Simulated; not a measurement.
# Zn2B3: what the fields show

```
CELL_PARAMETERS angstrom
2.88522 0.00000 0.00000
0.00000 3.45524 0.00000
0.00000 0.00000 10.83780
ATOMIC_POSITIONS crystal
Zn 0.00000 0.50000 0.17368
Zn 0.50000 0.00000 0.67368
Zn 0.50000 0.00000 0.32632
Zn 0.00000 0.50000 0.82632
B 0.00000 0.00000 0.00000
B 0.50000 0.50000 0.50000
B 0.50000 0.25563 0.00000
B 0.00000 0.75563 0.50000
B 0.50000 0.74437 0.00000
B 0.00000 0.24437 0.50000
```

Space group Immm; a generated structure, not necessarily the stable one; computed without spin polarisation.

The calculation used an electronic-structure code, DFT PBE, scalar-relativistic, plane waves, PAW.

Core electrons are frozen (PAW), and the valence fields are smoothed inside the atomic spheres.

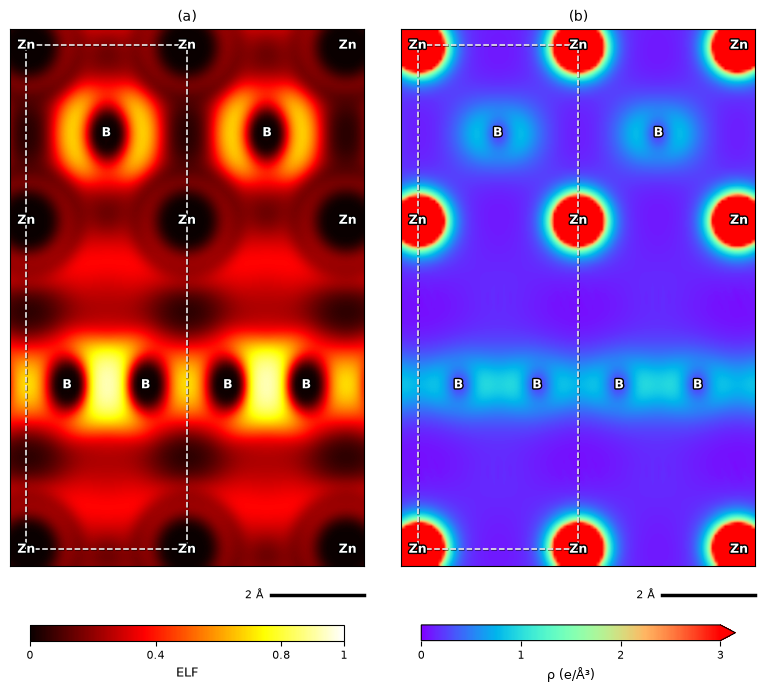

Figure 1. (a) ELF; (b) valence electron density on the (100) plane of the conventional cell.

Q: Describe what can be read from this map.

A: Atoms in the plane: Zn and B. B–B (1.69 Å): ρ is about 0.94 e/Å³ halfway; the ELF peaks at about 0.90 between the atoms. B–B (1.77 Å): ρ at the midpoint is about 0.77 e/Å³; the ELF peaks at about 0.70 between the atoms. Between the atoms the lowest density in this plane is 0.05 e/Å³.

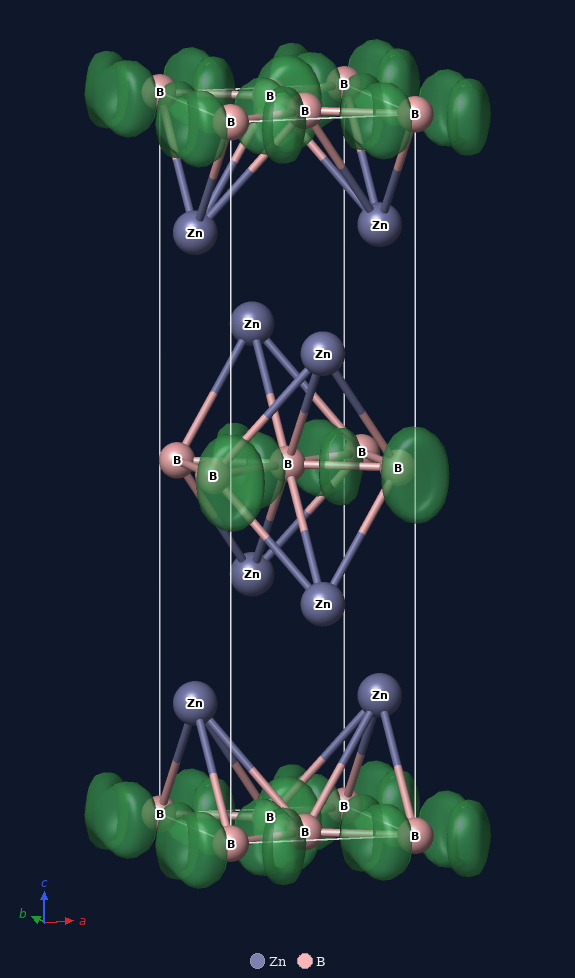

Figure 2. Isosurface of the ELF at 0.75 (green), seen slightly off an axis. Only the valence region is drawn (cores and ρ < 0.01 e/Å³ removed). Sticks mark near contacts.

Q: Identify the bonds, lone pairs and shells in this picture.

A: The ELF exceeds this value in six regions between bonded B–B atoms, counted in one cell of 10 atoms. Any copies at cell faces, edges or corners count once. Profiles from the grid: Zn–B (2.52 Å): the ELF peaks at about 0.60 in the valence shell of B, 0.8 Å from its nucleus, and drops to about 0.15 between the two atoms (no shared electron pair shows on this line).

Q: Does the calculation give a band gap?

A: It is gapless in this calculation (a metal or semimetal).

Timing: the PBE cell relaxation behind this (5 atoms in its input) took 36 s (wall time) on 3 threads of Arm Neoverse V1, with a peak memory of 0.7 GiB. Launch command: `dft run input.yaml --threads 3 --pin off --max-ram 7680MiB --backend cpu --events-out ev --progress --plain --runs-dir out`. The host was shared with other jobs. The program was a development build.
